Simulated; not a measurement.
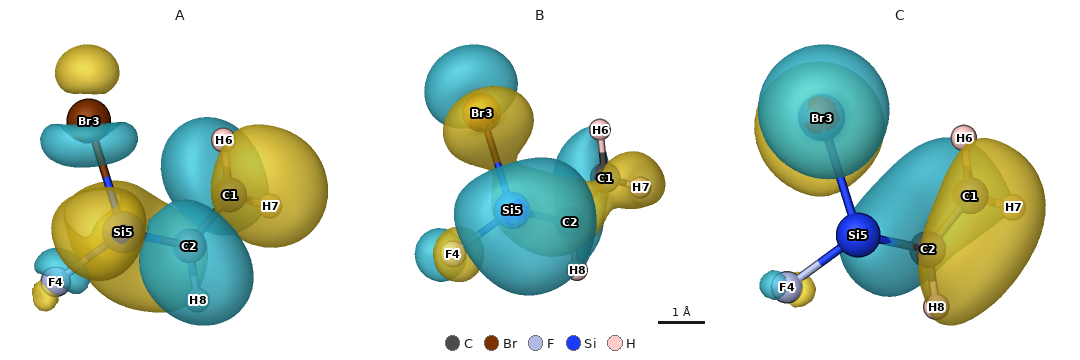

*C$_{2}$H$_{3}$BrFSi (SMILES C=C[Si](F)Br) (doublet). Three frontier orbitals at ±0.08 Å⁻³ᐟ² (yellow and cyan are the two phases), in no order.*

Geometry: PBE0-D3(BJ)/def2-SVP.

Theory: isolated molecule in a Gaussian basis; Kohn-Sham density functional theory, functional PBE0.

```tsv
atom	x (Å)	y (Å)	z (Å)
C	0.2612	2.9903	0.3515
C	0.5043	1.6756	0.2721
Br	-2.7737	1.1334	0.8153
F	-0.5846	-0.8923	-0.2190
Si	-0.6846	0.3591	0.8164
H	-0.7058	3.3794	0.6887
H	1.0163	3.7316	0.0689
H	1.4906	1.3291	-0.0642
```

Which picture is the HOMO−1, the HOMO and the LUMO? All are α orbitals.

C is the HOMO−1 (α) (−8.65 eV). It lies mainly on Br3 (about 30 %), C2 (about 30 %) and C1 (about 25 %). B is the HOMO (α) (−6.47 eV). By Hirshfeld shares it lies mainly on Si5 (about 60 %), Br3 (about 15 %), C2 (about 10 %), C1 (about 5 %) and F4 (about 5 %). A is the LUMO (α) (−1.33 eV). By Hirshfeld shares it lies mainly on C1 (about 30 %), C2 (about 25 %), Si5 (about 20 %) and Br3 (about 10 %).

What is the gap between the highest occupied and lowest empty α orbitals?

5.14 eV between the orbital energies.

Run time: the run behind this (8 atoms in its input) took 18 s of wall time on 2 threads of Arm Neoverse V2. Launch command: `dft run input.yaml --threads 2 --pin off --max-ram 4350MiB --events-out events.jsonl --progress --plain --runs-dir runs`. The host was shared, so the time is rough. The program was a development build.
